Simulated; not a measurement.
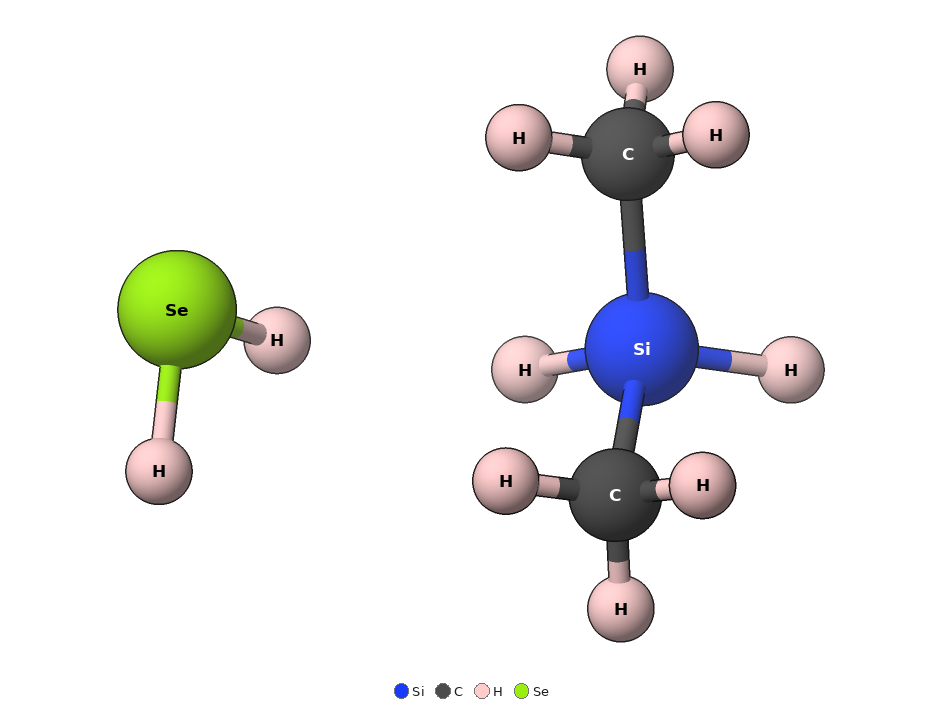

The computed structure is the end point of a PBE0-D4/def2-TZVP optimisation. Properties computed with RKS PBE0-D4/def2-TZVPP.

What does the calculation give?

The species is C₂H₁₀SeSi.
- HOMO energy (Kohn–Sham orbital): −7.16 eV
- LUMO energy (Kohn–Sham orbital): 0.04 eV
- HOMO–LUMO gap: 7.20 eV
- dispersion correction: −21.9 kJ/mol

Cost: the PBE0-D4/def2-TZVPP run behind this (14 atoms in its input) took 5.5 s of wall time on 8 threads of Intel Xeon at 2.5 GHz. The host was shared with other jobs. The program was a development build.
